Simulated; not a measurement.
Mg₃Ga₂Sn₂GeP₈

```
Mg P Ga Ge Sn
1.0
    -5.73626  -11.50614    5.73592
    -5.73735   -0.00001   -5.73703
     5.75304   -0.01651   -5.75272
Mg P Ga Ge Sn
6 16 4 2 4
Direct
  0.74187 0.24306 0.99198
  0.24187 0.74306 0.99198
  0.24207 0.25638 0.99214
  0.74207 0.75638 0.99214
  0.50416 0.99993 0.98695
  0.00416 0.49993 0.98695
  0.12250 0.49964 0.86176
  0.62250 0.99964 0.86176
  0.38330 0.24815 0.37348
  0.88330 0.74815 0.37348
  0.61604 0.00006 0.36925
  0.11604 0.50006 0.36925
  0.88325 0.25186 0.37337
  0.38325 0.75186 0.37337
  0.38187 0.25791 0.88961
  0.88187 0.75791 0.88961
  0.61864 0.49983 0.87100
  0.11864 0.99983 0.87100
  0.88178 0.24204 0.88964
  0.38178 0.74204 0.88964
  0.11642 0.00004 0.36669
  0.61642 0.50004 0.36669
  0.99452 0.00005 0.51295
  0.49452 0.50005 0.51295
  0.50608 0.00005 0.52219
  0.00608 0.50005 0.52219
  0.99654 0.00000 0.98130
  0.49654 0.50000 0.98130
  0.75874 0.24206 0.50824
  0.25874 0.74206 0.50824
  0.25872 0.25805 0.50822
  0.75872 0.75805 0.50822
```

Space group Cm (the run itself found P1); a generated structure, not necessarily the stable one.

Theory: DFT PBE, scalar-relativistic, plane waves, PAW.

What will maps of the valence pseudo-density and electron localisation function show?

Answer. Ge–P (2.35 Å): the density is about 0.59 e/Å³ at the midpoint; the ELF peaks at about 0.85 in the valence shell of P, 0.9 Å from its nucleus, and is about 0.80 at the midpoint.
Sn–P (2.55 Å): ρ at the midpoint is about 0.48 e/Å³; the ELF peaks at about 0.85 in the valence shell of P, 0.9 Å from its nucleus, and is about 0.65 at the midpoint.
Ga–P (2.47 Å): ρ at the midpoint is about 0.46 e/Å³; the ELF peaks at about 0.90 in the valence shell of P, 0.9 Å from its nucleus, and is about 0.75 at the midpoint.

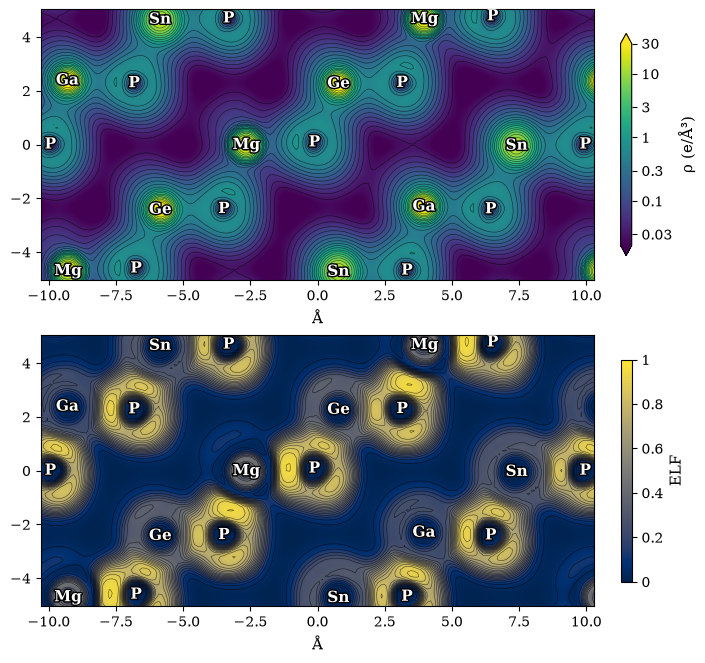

Computed valence pseudo-density and electron localisation function on the (111) plane of the conventional cell, in this order. 

In a PAW calculation such maps are meaningful between the atoms, not at the nuclei.

The PBE single point behind this (16 atoms in its input) took 1.8 min on 4 threads of Arm Neoverse V2, with a peak memory of 1.8 GiB. The command was `dft run input.yaml --threads 4 --pin off --max-ram 9216MiB --backend cpu --events-out ev --progress --plain --runs-dir out`. The host was shared, and the program was a development build.
